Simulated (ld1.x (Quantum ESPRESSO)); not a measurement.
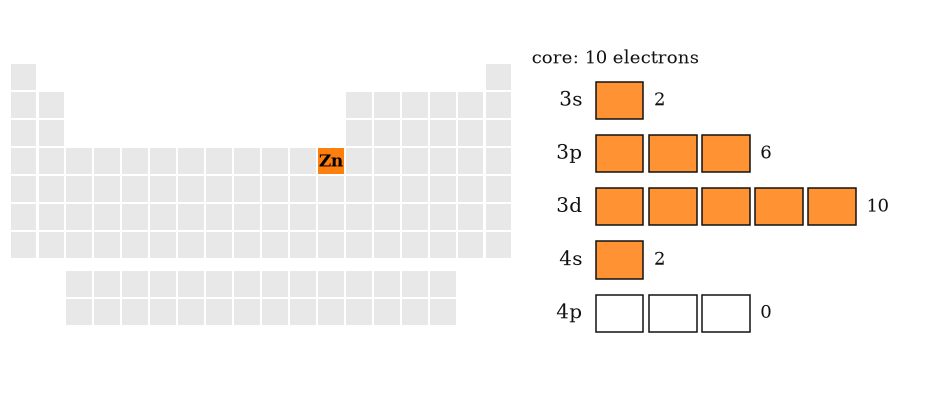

Fig. 1: Left, the place of zinc in the periodic table; right, the valence shells of the reference configuration: a box for each of the 2l + 1 orbitals, shaded by the share of the shell that is filled, with the electron count at the right.

Pseudopotential generation for Zn

Zinc (Zn, Z = 30), core [Ne], reference valence 3s2 3p6 3d10 4s2 4p0, valence charge 20. Level asked for: TM potential, LDA (PZ), fully relativistic, made with ld1.x (Quantum ESPRESSO) 7.5.

**Input file**
```
 &input
   title='Zn', zed=30., rel=2, dft='PZ', iswitch=3,
   config='[Ar] 3d10 4s2 4p0', rel_dist='average',
   nld=5, rlderiv=1.50, eminld=-11.0, emaxld=5.0, deld=0.04
 /
 &inputp
   pseudotype=2, tm=.true., lloc=-1, rcloc=1.20,
   nlcc=.true., rcore=0.30,
   file_pseudopw='Zn.UPF', file_wfcaegen='ae.wfc', file_wfcncgen='nc.wfc', file_beta='beta', file_chi='chi'
 /
3
3S  1  0   2.00   0.00  0.60  0.60  0.0
3P  2  1   6.00   0.00  1.05  1.05  0.0
3D  3  2  10.00   0.00  1.35  1.35  0.0
 &test
   configts(1)='3s2 3p6 3d10 4s2 4p0'
 /
```

Launched with:
```bash
ld1.x < Zn.in > Zn.out
```

**Log**
```
     Program LD1 v.7.5
     --------------------------- All-electron run ----------------------------

     Zn
     dirac relativistic calculation

     atomic number is 30.00
     dft =PZ   lsd =0 sic =0 latt =0  beta=0.20 tr2=1.0E-14
     Exchange-correlation= PZ
                           (   1   1   0   0   0   0   0)
     mesh =1201 r(mesh) =  99.36527 a.u. xmin = -7.00 dx = 0.01250
     1 Ry =  13.60569312 eV, c = 137.03599908

     n l j   nl                  e(Ry)          e(Ha)          e(eV)
     Spin orbit split results
     1 0 0.5 1S 1( 2.00)      -698.5801      -349.2900     -9504.6663
     2 0 0.5 2S 1( 2.00)       -84.9472       -42.4736     -1155.7655
     2 1 0.5 2P 1( 2.00)       -74.9007       -37.4504     -1019.0764
     2 1 1.5 2P 1( 4.00)       -73.1500       -36.5750      -995.2565
     3 0 0.5 3S 1( 2.00)        -9.4511        -4.7255      -128.5882
     3 1 0.5 3P 1( 2.00)        -6.2702        -3.1351       -85.3104
     3 1 1.5 3P 1( 4.00)        -6.0439        -3.0220       -82.2317
     3 2 1.5 3D 1( 4.00)        -0.7818        -0.3909       -10.6367
     3 2 2.5 3D 1( 6.00)        -0.7555        -0.3777       -10.2787
     4 0 0.5 4S 1( 2.00)        -0.4575        -0.2288        -6.2253
     4 1 0.5 4P 1( 0.00)        -0.0940        -0.0470        -1.2793
     4 1 1.5 4P 1( 0.00)        -0.0891        -0.0446        -1.2128
     Averaged results
     1 0     1S 1( 2.00)      -698.5801      -349.2900     -9504.6663
     2 0     2S 1( 2.00)       -84.9472       -42.4736     -1155.7655
     2 1     2P 1( 6.00)       -73.7336       -36.8668     -1003.1965
     3 0     3S 1( 2.00)        -9.4511        -4.7255      -128.5882
     3 1     3P 1( 6.00)        -6.1193        -3.0597       -83.2580
     3 2     3D 1(10.00)        -0.7660        -0.3830       -10.4219
     4 0     4S 1( 2.00)        -0.4575        -0.2288        -6.2253
     4 1     4P 1( 0.00)        -0.0908        -0.0454        -1.2349

     final scf error:  6.6E-16 reached in  34 iterations

     Etot =   -3586.762952 Ry,   -1793.381476 Ha,  -48800.396029 eV

     Ekin =    3651.949308 Ry,    1825.974654 Ha,   49687.301590 eV
     Encl =   -8658.824174 Ry,   -4329.412087 Ha, -117809.304512 eV
     Eh   =    1557.752451 Ry,     778.876225 Ha,   21194.301804 eV
     Exc  =    -137.640537 Ry,     -68.820269 Ha,   -1872.694911 eV

     normalization and overlap integrals

     s(1S/1S) =  1.000000  <r> =   0.0504  <r2> =    0.0034  r(max) =   0.0329
     s(2S/2S) =  1.000000  <r> =   0.2264  <r2> =    0.0605  r(max) =   0.1894
     s(2P/2P) =  1.000000  <r> =   0.1961  <r2> =    0.0473  r(max) =   0.1494
     s(2P/2P) =  1.000000  <r> =   0.1995  <r2> =    0.0488  r(max) =   0.1532
     s(3S/3S) =  1.000000  <r> =   0.6822  <r2> =    0.5385  r(max) =   0.5908
     s(3P/3P) =  1.000000  <r> =   0.7067  <r2> =    0.5910  r(max) =   0.5835
     s(3P/3P) =  1.000000  <r> =   0.7177  <r2> =    0.6096  r(max) =   0.5983
     s(3D/3D) =  1.000000  <r> =   0.9068  <r2> =    1.1194  r(max) =   0.5620
     s(3D/3D) =  1.000000  <r> =   0.9156  <r2> =    1.1434  r(max) =   0.5620
     s(4S/4S) =  1.000000  <r> =   2.6304  <r2> =    8.1226  r(max) =   2.0882
     s(4P/4P) =  1.000000  <r> =   4.0930  <r2> =   20.5549  r(max) =   3.0006
     s(4P/4P) =  1.000000  <r> =   4.1731  <r2> =   21.3724  r(max) =   3.0383

     ------------------------ End of All-electron run ------------------------

     --------------------- Generating NC pseudopotential ---------------------

      Generating local potential from pseudized AE potential:
      Matching radius rcloc =   1.2000

      Local pseudo, rcloc= 1.190 Estimated cut-off energy=    17.57 Ry

      Computing core charge for nlcc:

       r > 0.30 : true rho core
       r < 0.30 : rho core = a sin(br)/r    a=  95.14  b=   8.58

      Integrated core pseudo-charge :   6.71

     Fully relativistic calculation: |psi|^2

     Wfc 3S LC norm =  0.99950153 SC norm =  0.00049806 missing  0.00000042

     Wfc 3P LC norm =  0.99954949 SC norm =  0.00045021 missing  0.00000030

     Wfc 3P LC norm =  0.99956048 SC norm =  0.00043836 missing  0.00000116

     Wfc 3D LC norm =  0.99970385 SC norm =  0.00029612 missing  0.00000003

     Wfc 3D LC norm =  0.99970744 SC norm =  0.00028589 missing  0.00000667

      Wfc   3S  rcut= 0.606  Using Troullier-Martins method

      Wfc   3P  rcut= 1.050  Using Troullier-Martins method

      Wfc   3P  rcut= 1.050  Using Troullier-Martins method

      Wfc   3D  rcut= 1.348  Using Troullier-Martins method

      Wfc   3D  rcut= 1.348  Using Troullier-Martins method

       Warning: n=2, l=0 expected 1 nodes, found 2
       Setting wfc to zero for this iteration
       (This warning will only be printed once per wavefunction)

     ------------------- End of pseudopotential generation -------------------

     --------------------------- All-electron run ----------------------------

     Zn
     dirac relativistic calculation

     atomic number is 30.00
     dft =PZ   lsd =0 sic =0 latt =0  beta=0.20 tr2=1.0E-14
     Exchange-correlation= PZ
                           (   1   1   0   0   0   0   0)
     mesh =1201 r(mesh) =  99.36527 a.u. xmin = -7.00 dx = 0.01250
     1 Ry =  13.60569312 eV, c = 137.03599908

     n l j   nl                  e(Ry)          e(Ha)          e(eV)
     Spin orbit split results
     1 0 0.5 1S 1( 2.00)      -698.5801      -349.2900     -9504.6663
     2 0 0.5 2S 1( 2.00)       -84.9472       -42.4736     -1155.7655
     2 1 0.5 2P 1( 2.00)       -74.9007       -37.4504     -1019.0764
     2 1 1.5 2P 1( 4.00)       -73.1500       -36.5750      -995.2565
     3 0 0.5 3S 1( 2.00)        -9.4511        -4.7255      -128.5882
     3 1 0.5 3P 1( 2.00)        -6.2702        -3.1351       -85.3104
     3 1 1.5 3P 1( 4.00)        -6.0439        -3.0220       -82.2317
     3 2 1.5 3D 1( 4.00)        -0.7818        -0.3909       -10.6367
     3 2 2.5 3D 1( 6.00)        -0.7555        -0.3777       -10.2787
     4 0 0.5 4S 1( 2.00)        -0.4575        -0.2288        -6.2253
     4 1 0.5 4P 1( 0.00)        -0.0940        -0.0470        -1.2793
     4 1 1.5 4P 1( 0.00)        -0.0891        -0.0446        -1.2128
     Averaged results
     1 0     1S 1( 2.00)      -698.5801      -349.2900     -9504.6663
     2 0     2S 1( 2.00)       -84.9472       -42.4736     -1155.7655
     2 1     2P 1( 6.00)       -73.7336       -36.8668     -1003.1965
     3 0     3S 1( 2.00)        -9.4511        -4.7255      -128.5882
     3 1     3P 1( 6.00)        -6.1193        -3.0597       -83.2580
     3 2     3D 1(10.00)        -0.7660        -0.3830       -10.4219
     4 0     4S 1( 2.00)        -0.4575        -0.2288        -6.2253
     4 1     4P 1( 0.00)        -0.0908        -0.0454        -1.2349

     final scf error:  6.6E-16 reached in  34 iterations

     Etot =   -3586.762952 Ry,   -1793.381476 Ha,  -48800.396029 eV

     Ekin =    3651.949308 Ry,    1825.974654 Ha,   49687.301590 eV
     Encl =   -8658.824174 Ry,   -4329.412087 Ha, -117809.304512 eV
     Eh   =    1557.752451 Ry,     778.876225 Ha,   21194.301804 eV
     Exc  =    -137.640537 Ry,     -68.820269 Ha,   -1872.694911 eV

     normalization and overlap integrals

     s(1S/1S) =  1.000000  <r> =   0.0504  <r2> =    0.0034  r(max) =   0.0329
     s(2S/2S) =  1.000000  <r> =   0.2264  <r2> =    0.0605  r(max) =   0.1894
     s(2P/2P) =  1.000000  <r> =   0.1961  <r2> =    0.0473  r(max) =   0.1494
     s(2P/2P) =  1.000000  <r> =   0.1995  <r2> =    0.0488  r(max) =   0.1532
     s(3S/3S) =  1.000000  <r> =   0.6822  <r2> =    0.5385  r(max) =   0.5908
     s(3P/3P) =  1.000000  <r> =   0.7067  <r2> =    0.5910  r(max) =   0.5835
     s(3P/3P) =  1.000000  <r> =   0.7177  <r2> =    0.6096  r(max) =   0.5983
     s(3D/3D) =  1.000000  <r> =   0.9068  <r2> =    1.1194  r(max) =   0.5620
     s(3D/3D) =  1.000000  <r> =   0.9156  <r2> =    1.1434  r(max) =   0.5620
     s(4S/4S) =  1.000000  <r> =   2.6304  <r2> =    8.1226  r(max) =   2.0882
     s(4P/4P) =  1.000000  <r> =   4.0930  <r2> =   20.5549  r(max) =   3.0006
     s(4P/4P) =  1.000000  <r> =   4.1731  <r2> =   21.3724  r(max) =   3.0383

     ------------------------ End of All-electron run ------------------------

     Computing logarithmic derivative in   1.49941

       Warning: n=1, l=0 expected 0 nodes, found 2
       Setting wfc to zero for this iteration
       (This warning will only be printed once per wavefunction)

       Warning: n=2, l=1 expected 0 nodes, found 1
       Setting wfc to zero for this iteration
       (This warning will only be printed once per wavefunction)

       Warning: n=3, l=2 expected 0 nodes, found 1
       Setting wfc to zero for this iteration
       (This warning will only be printed once per wavefunction)

 %%%%%%%%%%%%%%%%%%%%%%%%%%%%%%%%%%%%%%%%%%%%%%%%%%%%%%%%%%%%%%%%%%%%%%%%%%%%%%
     Error in routine run_pseudo (1):
     Errors in PS-KS equation
 %%%%%%%%%%%%%%%%%%%%%%%%%%%%%%%%%%%%%%%%%%%%%%%%%%%%%%%%%%%%%%%%%%%%%%%%%%%%%%

     stopping ...
```

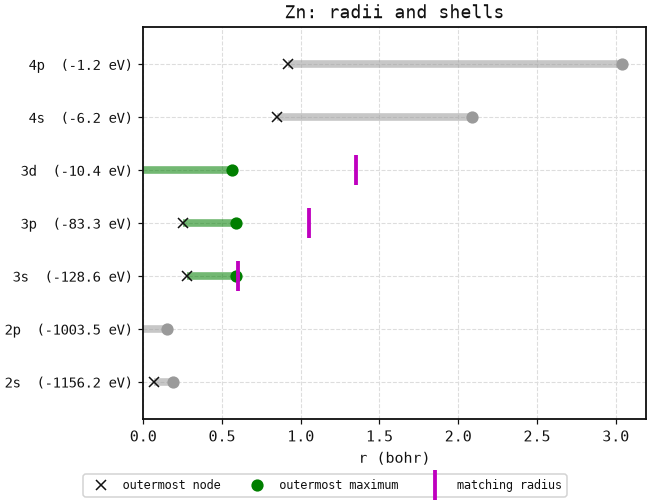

Fig. 2: Outer shells of the all-electron reference atom: each bar runs from the outermost node (or the nucleus) to the outermost maximum of u(r); the tick is the radius chosen for the pseudo-wave. Shells without a tick have no pseudo-wave of their own. Levels, nodes and maxima are from ld1.x, scalar-relativistic.

- Radii against the shells: 3s: 0.60 bohr, outside the maximum; 3p: 1.05 bohr, outside the maximum; 3d: 1.35 bohr, outside the maximum.

**Outcome**

- outcome: ended with an error
- hardware: 1 CPU thread, shared host
- wall time: 0.89 s

**Diagnosis**

The generator stopped with the message “run_pseudo: Errors in PS-KS equation”. In words: the pseudo-atom solver did not find the valence states with the expected number of nodes, which is the usual sign of a ghost state.
